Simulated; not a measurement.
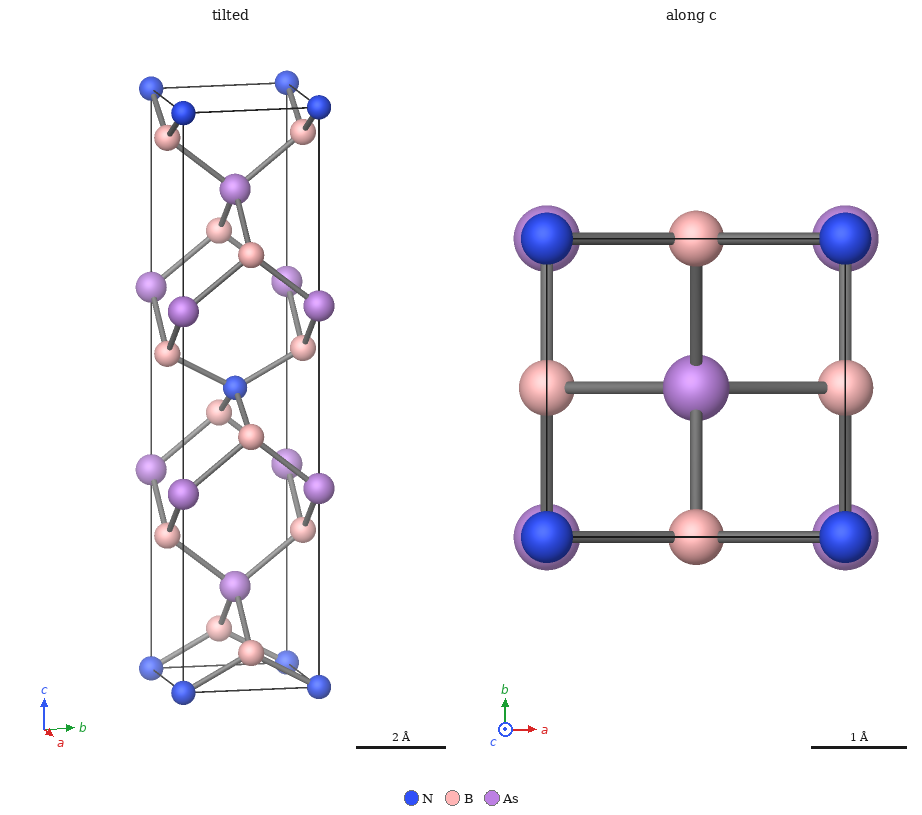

Ball-and-stick drawing of the structure, looking slightly off an axis and along the c axis. The conventional unit cell is drawn as a box.

B$_{3}$As$_{2}$N, space group I-4m2 (No. 119), a = 3.141 Å, b = 3.141 Å, c = 13.282 Å, α = 90.00°, β = 90.00°, γ = 90.00°. The initial geometry was a structure type filled with these elements by a generator (whether the compound takes this form wasn't checked). Earlier steps of the study, as a rule a relaxation of our own, may have changed the cell and positions, so they can lie some per cent off the listed ones. An electronic-structure calculation with the program was run on it.

This one geometry was computed with an electronic-structure code (DFT, plane waves, PAW) at five levels of theory: PBE with spin-orbit coupling, HSE06, PBE, PBE0 and r2SCAN. It was relaxed beforehand with r2SCAN.

Which level gives the highest pressure at this volume, and what does that say about its equilibrium volume?

Highest: PBE with spin-orbit coupling (2.4 GPa) and PBE (2.4 GPa), which points to the largest equilibrium volume. Lowest, with the smallest volume: HSE06 (-1.9 GPa) and PBE0 (-1.9 GPa). Levels within 0.5 GPa of each other can't be told apart.

How does the band gap change with the level of theory?

PBE with spin-orbit coupling: a gap of 0.10 eV, direct; PBE: a gap of 0.18 eV, direct; r2SCAN: a gap of 0.38 eV, direct; HSE06: a gap of 0.92 eV, direct; PBE0: a gap of 1.61 eV, direct.

Collect the results in a table.

| level | cutoff (eV) | k-mesh of the run's cell | gap (eV) | pressure (GPa) |
| --- | --- | --- | --- | --- |
| PBE with spin-orbit coupling | 420 | 12×12×12 | 0.10 | 2.4 |
| HSE06 | 420 | 6×6×6 | 0.92 | -1.9 |
| PBE | 420 | 12×12×12 | 0.18 | 2.4 |
| PBE0 | 420 | 6×6×6 | 1.61 | -1.9 |
| r2SCAN | 500 | 12×12×12 | 0.38 | 0.0 |

Gaps are taken on the k-mesh, the band path or extra points of each run.

Timing: 5 timed runs behind this (inputs of 6 atoms) needed 8.4 s to 2.2 min of wall time each (median 52 s), on 4 threads of Arm Neoverse V2. Of these: PBE band structure, 8.4 s; r2SCAN single point, 16 s; HSE06 single point, 2.1 min; PBE0 single point, 2.2 min. Launch command: `dft run input.yaml --threads 4 --pin off --max-ram 6451MiB --backend cpu --events-out ev --progress --plain --runs-dir out`. Each time covers all that its run computed. The hosts were shared, so the times are rough. The program was a development build.
